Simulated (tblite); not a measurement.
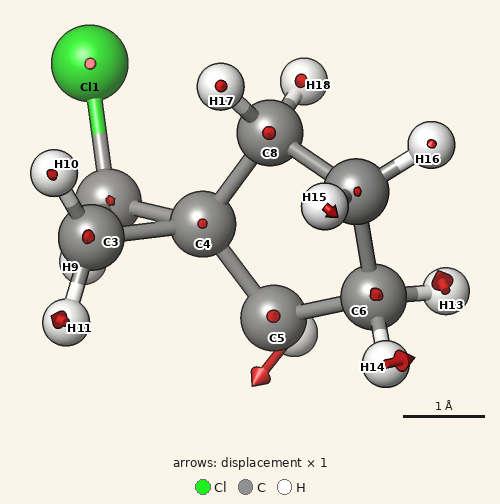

This is a relaxation of C₇H₁₀Cl (multiplicity 2). The starting structure is drawn; red arrows show the displacements, at their true length. The two geometries are superimposed by the best rigid fit.

The picture is a ball-and-stick view, seen at a tilt.

All numbers below come from GFN2-xTB geometry optimisation, gas phase in tblite 0.8.0. 

Q: What did the optimiser do to the structure, and how much energy did it gain?

A: The energy falls by 71.5 kJ/mol in 91 geometry steps. The atom that moves furthest after the best rigid fit is an H atom (1.12 Å). Largest moves by element: H 1.12 Å, C 0.19 Å, Cl 0.12 Å. Among the contacts that change: C–C 1.530 → 1.489 Å, C–C 1.482 → 1.442 Å, C–H 1.115 → 1.079 Å, C–Cl 1.783 → 1.753 Å. Among the angles between lasting bonds that change: C–C–H 111.5° → 124.3°, C–C–H 114.3° → 124.3°, Cl–C–H 118.6° → 111.2°. Cost: 0.69 s on 1 thread of Arm Neoverse V1 (shared host).
